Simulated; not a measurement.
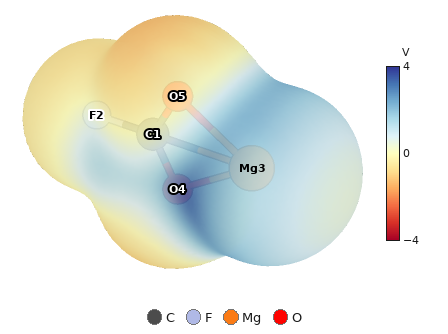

Figure 1: CFMgO2 (doublet). The electrostatic potential painted on the density surface at 0.002 e/bohr³, seen at a tilt; red is negative and blue positive.

Geometry: B3LYP/6-31G*.

Method: isolated molecule in a Gaussian basis; Kohn-Sham density functional theory, functional PBE0.

| atom | x (Å) | y (Å) | z (Å) |
| --- | --- | --- | --- |
| C | -0.4275 | 2.0861 | -0.3371 |
| F | -1.7110 | 2.0108 | -0.6762 |
| Mg | 1.8392 | 2.2191 | 0.2617 |
| O | 0.4107 | 1.4805 | -1.0556 |
| O | -0.1237 | 2.7587 | 0.6832 |

### Which sites attract a positive test charge, and which a negative one?

A positive charge is drawn to the negative regions and a negative charge to the positive ones. The most negative region (about −1.2 V, or −28 kcal/mol for a unit charge) lies over O4 and O5, the most positive (about +3.2 V, or +74 kcal/mol for a unit charge) over Mg3.

Cost: the run behind this (5 atoms in its input) took 14 s on one thread of Arm Neoverse V1. Command: `dft run input.yaml --threads 1 --pin off --max-ram 2610MiB --events-out events.jsonl --progress --plain --runs-dir runs`. The host was shared with other jobs. The program was a development build.
